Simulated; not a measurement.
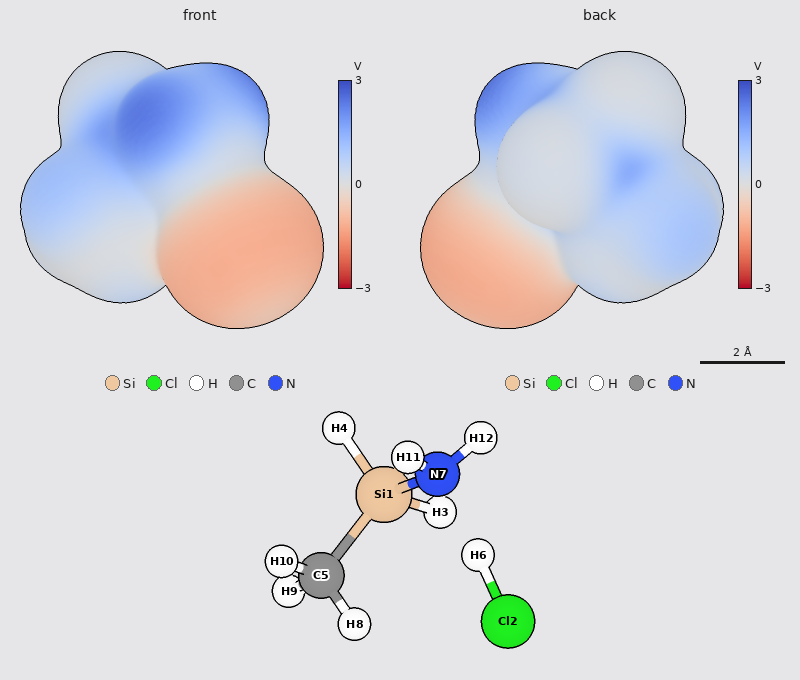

*CH7NSi···HCl. The molecular electrostatic potential painted on the density surface at 0.002 e/bohr³, seen from the front and from behind; red is negative and blue positive. The bare structure is drawn below in the same view.*

The product side of a reaction path; geometry: PBE0-D4/def2-TZVP.

Level of theory: RKS PBE0-D4/def2-TZVPP.

The calculation's input:

```
crystal:
  periodic: [false, false, false]
  atoms:
    - {symbol: Si, position_ang: [-0.941795, 0.342811, 0.042324]}
    - {symbol: Cl, position_ang: [1.827748, -2.291449, -0.821792]}
    - {symbol: H, position_ang: [-1.879092, -0.807898, 0.045459]}
    - {symbol: H, position_ang: [-1.740329, 1.599204, -0.043169]}
    - {symbol: C, position_ang: [0.160211, 0.374512, 1.535741]}
    - {symbol: H, position_ang: [1.041700, -1.229232, -1.100285]}
    - {symbol: N, position_ang: [0.066534, 0.112312, -1.383180]}
    - {symbol: H, position_ang: [0.741218, -0.547925, 1.601409]}
    - {symbol: H, position_ang: [-0.434442, 0.479338, 2.446405]}
    - {symbol: H, position_ang: [0.855828, 1.216683, 1.494003]}
    - {symbol: H, position_ang: [0.731796, 0.850957, -1.576895]}
    - {symbol: H, position_ang: [-0.429375, -0.099213, -2.240020]}
basis:
  gaussian: {orbitals: def2-TZVPP}
hamiltonian: {xc: pbe0, dispersion: d4}
output: {orbitals: {seedname: orbitals}}
```

Run with:

```sh
dft run in.yaml --threads 4 --pin off --events-out ev --progress --plain --max-ram 9574MiB
```

Describe the electrostatic potential map.

The most negative region (about −1.2 V) lies over Cl2, the most positive (about +2.3 V) over H11 and H12.

Cost: the PBE0-D4/def2-TZVPP run behind this (12 atoms in its input) took 3.9 s of wall time on 4 threads of Arm Neoverse V1. The host was shared, and the program was a development build.
